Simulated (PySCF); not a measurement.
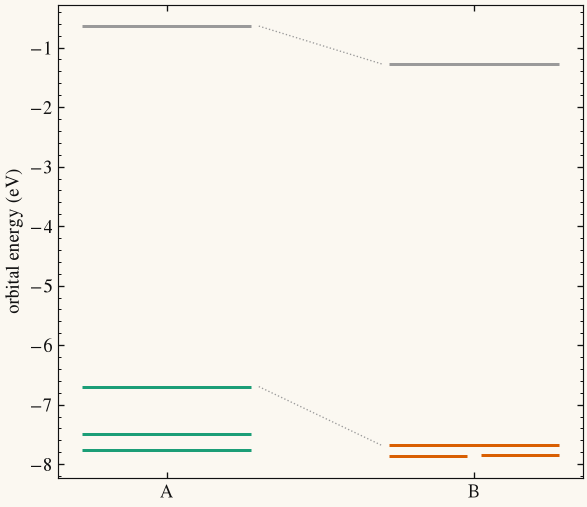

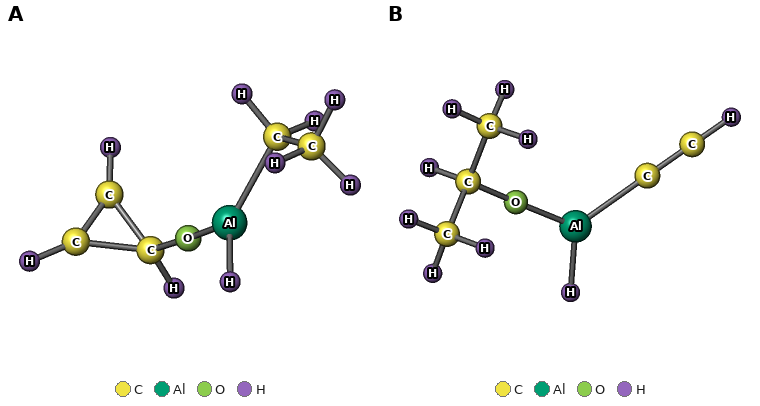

Related molecules: A is C₅H₉AlO, SMILES C[CH2][AlH][O]C1C=C1, singlet; B is C₅H₉AlO, SMILES C#[C][AlH][O]C(C)C, singlet. Frontier orbital energies, B3LYP/def2-SVPD in PySCF, at a GFN2-xTB geometry (no frequency check); drawn are at most three filled levels and, in grey, the LUMO with any level within 0.03 eV of it; dotted lines join the HOMOs and the LUMOs.

### What does the change do to the frontier levels?

From A to B the HOMO falls by 0.99 eV and the LUMO falls by 0.64 eV, so the separation goes from 6.06 to 6.41 eV.

Limits of at least one run: one conformer of a flexible molecule; the tight-binding geometry is rougher than a DFT one and adds to the error.

Run times: of two timed runs behind this (TDDFT B3LYP/def2-SVPD; inputs of 16 atoms), the shorter needed 67 s of wall time and the longer 69 s, on one thread of Arm Neoverse N1. The hosts were shared, so the times are rough.
